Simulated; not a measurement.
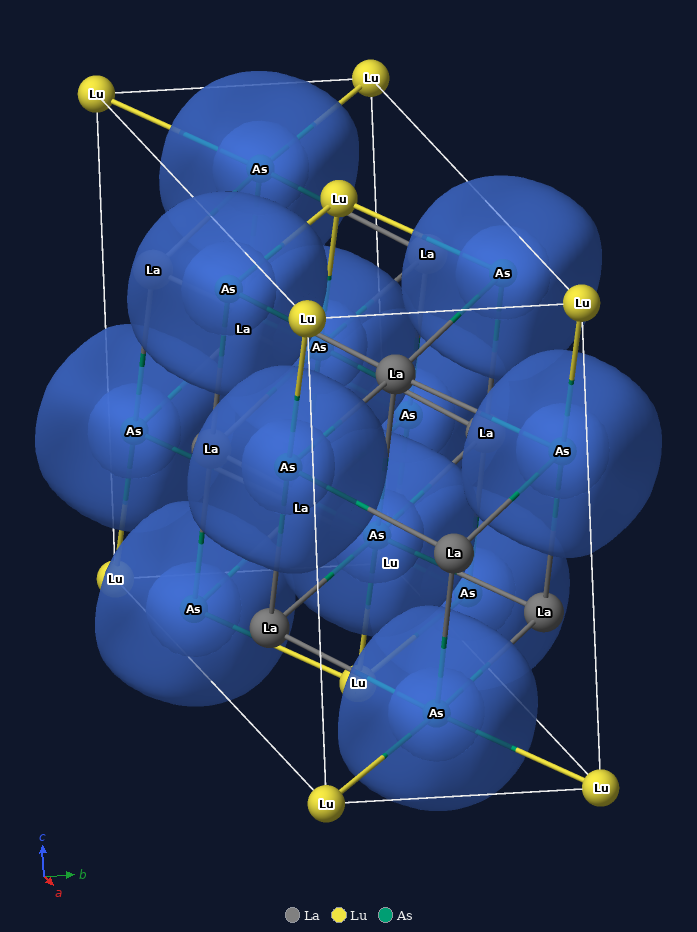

Figure 1: La3LuAs4. Isosurface of the ELF at 0.6 (blue), seen slightly off an axis. Core shells and regions of very low density are left out. Sticks mark near contacts.

Space group C2/m; a cell that goes back to a database of computed crystals (as listed there, or changed since), not necessarily the ambient phase; started from the Ca3MnO4-12 prototype, which need not be the ambient phase.

Computed with an electronic-structure code, DFT, r2SCAN+rVV10, plane waves, PAW.

Core electrons are frozen (PAW), and the valence fields are smoothed inside the atomic spheres.

**Where are the electrons localised?**

The surface consists of eight regions wrapped around As (the valence shell of each), counted in one cell of 16 atoms. Regions shared between cells count once. Profiles from the grid: Lu–As (2.93 Å): the ELF peaks at about 0.75 in the valence shell of As, 1.1 Å from its nucleus, and is about 0.40 at the midpoint. La–As (3.04 Å): the ELF is about 0.30 at the midpoint.

Run time: the r2SCAN+rVV10 single point behind this (8 atoms in its input) took 48 s on 4 threads of Intel Xeon Platinum 8488C (Sapphire Rapids), with a peak memory of 2.5 GiB. The host was shared with other jobs. The program was a development build.
